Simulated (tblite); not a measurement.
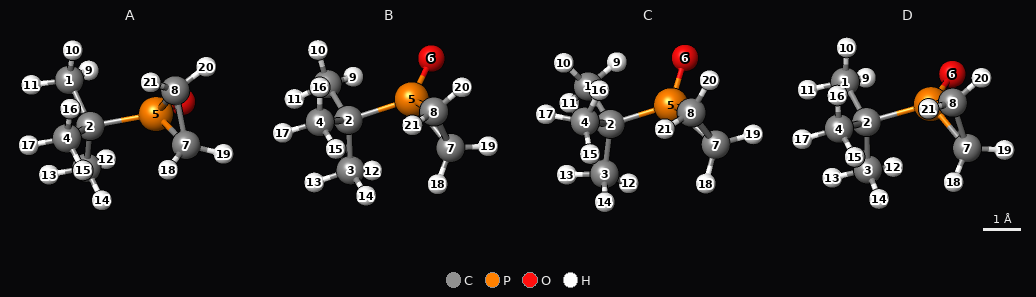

4 geometries from one relaxation of C6H13OP, in shuffled order. Style: ball-and-stick. Shown at a tilt.

All numbers below come from GFN2-xTB geometry optimisation, gas phase (tblite). 

Q: Order the frames from highest to lowest energy.

A: C, B, D, A. They are steps 0, 49, 98, 182, at +102.9 kJ/mol, +13.6 kJ/mol, +6.14 kJ/mol relative to the last. The energy falls by 102.9 kJ/mol in 182 geometry steps. O6 moves most after the best rigid fit: 1.48 Å. By element the largest moves are O 1.48 Å, H 1.35 Å, C 0.66 Å, P 0.28 Å. Some distances before and after: C2–P5 1.785 → 1.861 Å, C7–C8 1.509 → 1.564 Å, C3–H13 1.136 → 1.089 Å, C7–H18 1.123 → 1.079 Å. Bond angles that change, for instance: C3–C2–P5 115.8° → 105.3°, P5–C8–H21 114.3° → 123.2°, P5–C7–H18 115.7° → 123.3°. Groups turn about C2–P5 by about 55°, C1–C2 by about 50°, C2–C4 by about 25°.

Cost: the GFN2-xTB geometry optimisation behind this (21 atoms in its input) took 1.5 s (wall time) on one thread of Arm Neoverse V1, with a peak memory of 0.18 GiB. The host was shared with other jobs.
